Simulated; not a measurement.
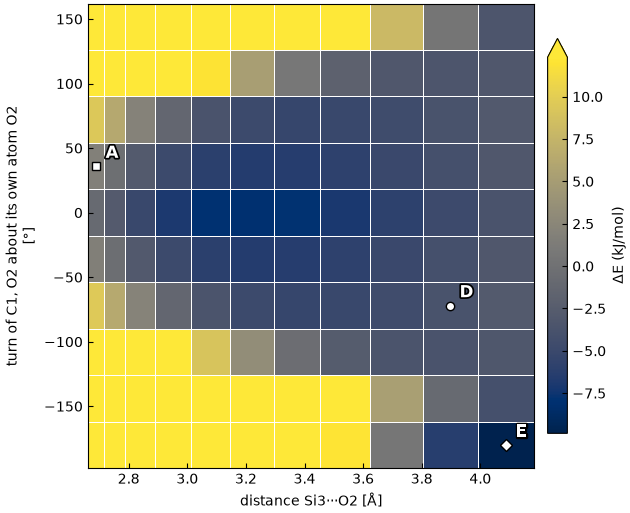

The pair CO···ClH₃Si. The turn is about an axis along (0.19, −0.98, 0.03) in the frame of the relaxed pair, normal to the line between the partners. First axis: distance Si3···O2. Second axis: turn of C1, O2 about its own atom O2. Grid: 11 × 10 points. Points are written as (first, second). All energies are given in kJ/mol relative to the two partners far apart, frozen as in the relaxed pair, each in its own basis (no counterpoise correction). Energies and slopes of some neighbouring points disagree (a jump in structure or state, or too coarse a mesh). Theory: RKS PBE0-D4/def2-SVPD.

In the figure: one coloured cell a grid point, one colour for all values above the top of the scale, lettered points.

> Rank the lettered points by energy, lowest first.

E (−10 kJ/mol), D (−3.8 kJ/mol), A (1.8 kJ/mol).

Cost: the run behind this (7 atoms in its input) took 10 min of wall time on one thread of Arm Neoverse V1. The host was shared, so the time is rough. The program was a development build.
